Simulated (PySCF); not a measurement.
# ZnH2 (SMILES [ZnH2]): levels of theory compared

Wanted: a comparison of 6 runs (B2PLYP/STO-3G, M06-2X/STO-3G, UPBE0/STO-3G, wB97X-V/STO-3G, MP2/STO-3G, UMP2/STO-3G) of ZnH2. 

Program for the calculation: PySCF 2.14.0.

13 further runs of the same task are left out: 8 that didn't finish, 5 set aside as unsound or not needed.

**1. The molecule**

The species is ZnH2 (3 atoms), meant as a singlet with charge 0. SMILES: `[ZnH2]`. The Zn1–H2 distance was set to 3.398 Å, away from the relaxed value. At this shape a bond of the SMILES string is far longer than usual.

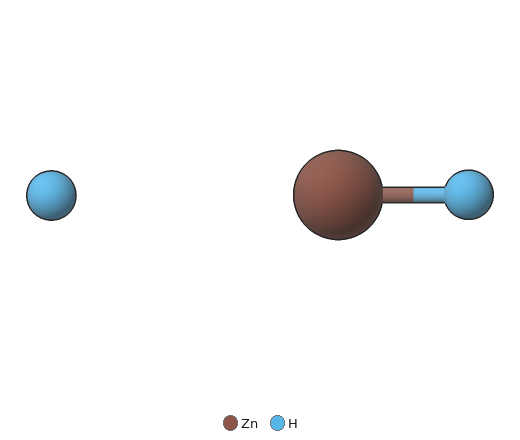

The structure, seen from a chosen angle (zinc brown, hydrogen blue).

**2. The energy at B2PLYP/STO-3G (run 1)**

job.py reads:

```python
from pyscf import gto, dft, mp

molecule = gto.Mole()
molecule.atom = [
    ('Zn', (-0.716866, -1.636574, -0.568285)),
    ('H', (0.590600, 1.324200, 0.465500)),
    ('H', (-1.311066, -2.982374, -1.038285)),
]
molecule.basis = 'sto-3g'
molecule.spin = 0
molecule.verbose = 3
molecule.max_memory = 1860
molecule.build()

myscf = dft.RKS(molecule)
myscf.xc = '0.53*HF + 0.47*B88, 0.73*LYP'
myscf.conv_tol = 1e-10
myscf.grids.level = 5
myscf.kernel()
if not myscf.converged:
    myscf = myscf.newton().run(myscf.mo_coeff, myscf.mo_occ)

pt = mp.MP2(myscf, frozen=5).run()
e_tot = myscf.e_tot + 0.27 * pt.e_corr
print('PT2 part  %.8f' % (0.27 * pt.e_corr))
print(f'total energy: {e_tot:.8f} hartree')
```

The run is started by

```
$ OMP_NUM_THREADS=1 python job.py
```

Log:

```text
SCF not converged.
SCF energy = -1759.02802523686
converged SCF energy = -1759.08785163633
E(RMP2) = -1759.4612046996  E_corr = -0.373353063265323
E(SCS-RMP2) = -1759.53030327934  E_corr = -0.442451643009495
PT2 part  -0.10080533
total energy: -1759.18865696 hartree
```

Wall time 31 s (1 thread of Intel Xeon 6975P-C (Granite Rapids), shared host); peak memory 0.2 GiB.

**3. A single-point energy at M06-2X/STO-3G (run 2)**

run.py reads:

```python
from pyscf import gto, dft

molecule = gto.M(
    atom='''
Zn    -0.716866    -1.636574    -0.568285
H      0.590600     1.324200     0.465500
H     -1.311066    -2.982374    -1.038285
''',
    basis='sto-3g',
    max_memory=1860,
    charge=0,
    verbose=3,
)

mf = dft.RKS(molecule, xc='m06-2x')
mf.grids.level = 5
mf.conv_tol = 1e-10
mf.kernel()
if not mf.converged:
    mf = mf.newton().run(mf.mo_coeff, mf.mo_occ)

etot = mf.e_tot
print('E = %.10f Eh' % etot)
```

The run is started by

```
$ OMP_NUM_THREADS=1 python run.py
```

Log:

```text
SCF not converged.
SCF energy = -1759.39599353044
converged SCF energy = -1759.4009287184
E = -1759.4009287184 Eh
```

Wall time 35 s (1 thread of Intel Xeon 6975P-C (Granite Rapids), shared host); peak memory 0.22 GiB.

Runs 3 to 4 aren't shown in full; the table further down has their settings and results.

**4. A single-point energy at MP2/STO-3G (run 5)**

input.xyz reads:

```xyz
3
H2Zn
Zn    -0.716866    -1.636574    -0.568285
H      0.590600     1.324200     0.465500
H     -1.311066    -2.982374    -1.038285
```

run.py reads:

```python
from pyscf import gto, mp

system = gto.M(
    atom='input.xyz',
    verbose=3,
    basis='sto-3g',
    max_memory=1860,
)

myscf = system.RHF()
myscf.conv_tol = 1e-10
myscf.kernel()
if not myscf.converged:
    myscf = myscf.newton().run(myscf.mo_coeff, myscf.mo_occ)

pt = mp.MP2(myscf, frozen=5).run()
energy = pt.e_tot
print('E(%s) = %.9f' % ('MP2', energy))
```

The run is started by

```
$ OMP_NUM_THREADS=1 python run.py
```

Log:

```text
SCF not converged.
SCF energy = -1758.03454008256
converged SCF energy = -1758.03883583754
E(RMP2) = -1758.2309953671  E_corr = -0.19215952955816
E(SCS-RMP2) = -1758.26808747804  E_corr = -0.229251640501309
E(MP2) = -1758.230995367
```

Run time: 1 s. Hardware: 1 thread of Intel Xeon 6975P-C (Granite Rapids), shared host; peak memory 0.12 GiB.

**5. The energy at UMP2/STO-3G (run 6)**

job.py reads:

```python
from pyscf import gto, mp

molecule = gto.Mole()
molecule.atom = '''
Zn    -0.716866    -1.636574    -0.568285
H      0.590600     1.324200     0.465500
H     -1.311066    -2.982374    -1.038285
'''
molecule.verbose = 4
molecule.max_memory = 1860
molecule.basis = 'sto-3g'
molecule.build()

mf = molecule.UHF()
mf.conv_tol = 1e-10
mf.kernel()
if not mf.converged:
    mf = mf.newton().run(mf.mo_coeff, mf.mo_occ)
for _ in range(3):
    mo, _, stable, _ = mf.stability(return_status=True)
    if stable:
        break
    mf.kernel(mf.make_rdm1(mo, mf.mo_occ))

pt = mp.MP2(mf, frozen=5).run()
etot = pt.e_tot
print('E(%s) = %.9f' % ('MP2', etot))
```

The run is started by

```
$ OMP_NUM_THREADS=1 python job.py
```

Log:

```text
PySCF version 2.14.0

[... 42 lines left out ...]
WARN: beta  nocc = 16  HOMO 0.805013481143191 >= LUMO 0.805013481143209
[... 77 lines left out ...]
SCF not converged.
[... 57 lines left out ...]
converged SCF energy = -1758.20353415943  <S^2> = 1.7823111  2S+1 = 2.851183
[... 52 lines left out ...]
converged SCF energy = -1758.40274070031  <S^2> = 1.9977698  2S+1 = 2.9985129
[... 3 lines left out ...]
******** <class 'pyscf.mp.ump2.UMP2'> ********
nocc = (np.int64(11), np.int64(11)), nmo = (15, 15)
frozen orbitals 5
E(UMP2) = -1758.43060930995  E_corr = -0.0278686096396622
E(SCS-UMP2) = -1758.4349319603  E_corr = -0.0321912599912943
E_corr(same-spin) = -0.00144354412650051
E_corr(oppo-spin) = -0.0264250655131617
E(MP2) = -1758.430609310
```

Wall time 1.2 s (1 thread of Intel Xeon 6975P-C (Granite Rapids), shared host); peak memory 0.12 GiB.

**6. All runs side by side**

```tsv
run	level	frozen core orbitals	follow instability	energy (Eh)	dipole moment (D) of the reference	HOMO energy (eV)	LUMO energy (eV)	wall time
1	B2PLYP/STO-3G	5	–	-1759.188657	3.73	-1.31	1.17	31 s
2	M06-2X/STO-3G	–	–	-1759.400929	3.30	-1.70	0.81	35 s
3	UPBE0/STO-3G	–	yes	-1759.411655	0.44	-1.96	0.82	52 s
4	wB97X-V/STO-3G	–	–	-1759.304353	3.67	-2.64	2.26	57 s
5	MP2/STO-3G	5	–	-1758.230995	4.14	-2.07	2.06	1 s
6	UMP2/STO-3G	5	yes	-1758.430609	0.66	-5.26	3.94	1.2 s
```

**7. Outcome**

| quantity | value |
| --- | --- |
| run 6: total energy | -1758.43061 Eh |
| run 6: dipole moment (Hartree–Fock density) | 0.66 D |
| run 6: HOMO energy (Hartree–Fock orbitals) | -5.26 eV |
| run 6: LUMO energy (Hartree–Fock orbitals) | 3.94 eV |
| run 6: HOMO–LUMO gap (Hartree–Fock orbitals) | 9.21 eV |
| run 6: correlation energy (5 core orbitals frozen) | -27.9 mEh |
| run 6: ⟨S²⟩ of the reference determinant | 1.998 |

What this shows: Over runs 1, 2, 3, 4 the dipole moment (its size) runs from 0.44 D (UPBE0/STO-3G) to 3.73 D (B2PLYP/STO-3G). A double hybrid's value is that of its SCF part. Over runs 1, 2, 3, 4 the HOMO–LUMO gap runs from 2.48 eV (B2PLYP/STO-3G) to 4.90 eV (wB97X-V/STO-3G). Totals of different functionals can't be ranked against each other. In runs 1, 2, 3, 4, 5, 6 the basis is minimal, so the values are rough. In runs 1, 2, 4, 5 a closed-shell determinant meets a far-stretched bond, which it describes badly. Spin contamination of the reference: run 6 ⟨S²⟩ = 2.00, run 3 ⟨S²⟩ = 1.76. Where it is this large, the reference is a mixture of spin states, and values that rest on it are in doubt. All runs together took 2.9 min, the longest 57 s.
